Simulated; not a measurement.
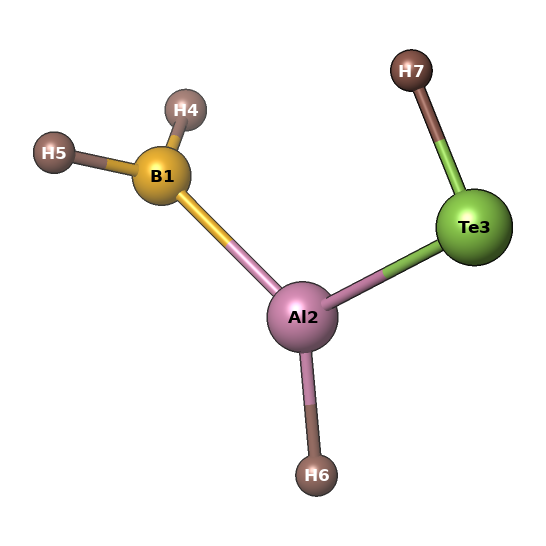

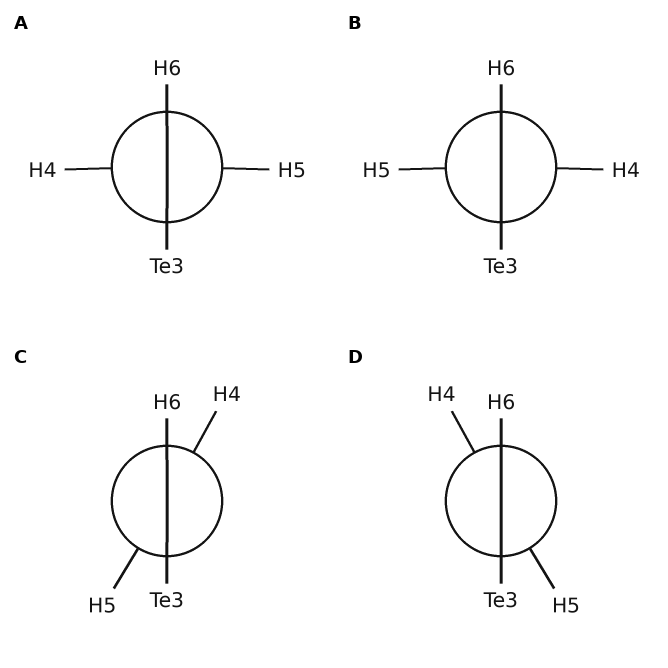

Distant atoms are faded towards the background colour. Bonds that would overlap in a projection are set slightly apart. The geometry was computed by an optimisation with PBE0-D4/def2-TZVP. No frequency run is at hand to confirm it as a minimum.

### Which Newman projection shows the view along Al2–B1, with Al2 in front?

A. The torsion angle Te3–Al2–B1–H4 is 89°, about perpendicular.

Run time: the PBE0-D4/def2-TZVP relaxation behind this (7 atoms in its input) took 1.9 min (wall time) on 2 threads of Intel Xeon Platinum 8259CL. The host was shared, and the program was a development build.
